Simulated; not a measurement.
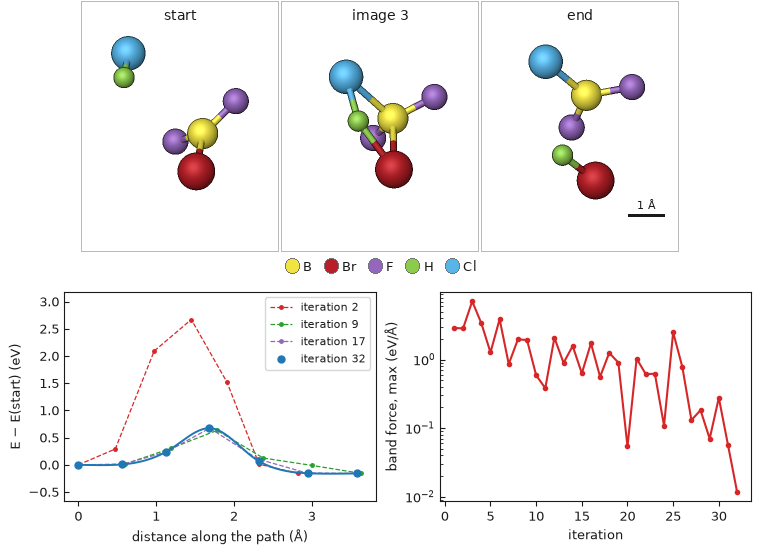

NEB run on BHBrClF$_{2}$, made up at the start of BBrF$_{2}$ and HCl. Images are numbered from 0 (start) to 6 (end). The plot follows the band through its iterations. The picture is a ball-and-stick view, seen from a free direction.

The calculation used RKS PBE0-D4/def2-SVP.

Input
```yaml
crystal:
  periodic: [false, false, false]
  atoms:
    - {symbol: B, position_ang: [-0.750284, -0.731781, -0.337674]}
    - {symbol: Br, position_ang: [-1.368006, 0.896677, -1.125473]}
    - {symbol: F, position_ang: [-1.180617, -1.092284, 0.843332]}
    - {symbol: F, position_ang: [0.053162, -1.518543, -1.005034]}
    - {symbol: H, position_ang: [1.421314, 1.777434, 0.563862]}
    - {symbol: Cl, position_ang: [1.824331, 0.668598, 1.060988]}
basis:
  gaussian: {orbitals: def2-SVP}
hamiltonian: {xc: pbe0, dispersion: d4}
neb:
  images: 5
  climbing: true
  max_iterations: 40
  initial_path: idpp
  final_atoms:
    - {symbol: B, position_ang: [0.117322, -1.101205, 0.330877]}
    - {symbol: Br, position_ang: [-0.966261, 1.800520, -1.053975]}
    - {symbol: F, position_ang: [-1.013624, -1.195964, 0.984766]}
    - {symbol: F, position_ang: [0.213067, -1.621745, -0.867229]}
    - {symbol: H, position_ang: [0.142004, 2.476551, -0.475193]}
    - {symbol: Cl, position_ang: [1.507392, -0.358057, 1.080754]}
```

Command:
```bash
dft run in.yaml --threads 4 --pin off --events-out ev --progress --plain --max-ram 9574MiB
```

Q: Judge this run.

A: The run is converged, with reservations. The band converged in 32 iterations. The largest component of the band force went from 2.9 to 0.012 eV/Å. The climbing image converged on the top of the path. Its curvatures weren't checked. The largest force component is 0.21 eV/Å at the start and 0.08 eV/Å at the end; unless such forces sit on atoms held in place, that end is no minimum, and the barrier measured from it can be far off. The first iteration put the highest image at 4.40 eV. The energy climbs by 0.67 eV to image 3 and then falls by 0.83 eV, so the end point sits at −0.16 eV.

Limits of the set-up: the start holds two separate molecules, 3.2 Å apart at their closest, whose relative position is a soft coordinate.

The run took 8.1 min on 4 threads of Intel Xeon @ 2.50GHz, with other jobs on the host.
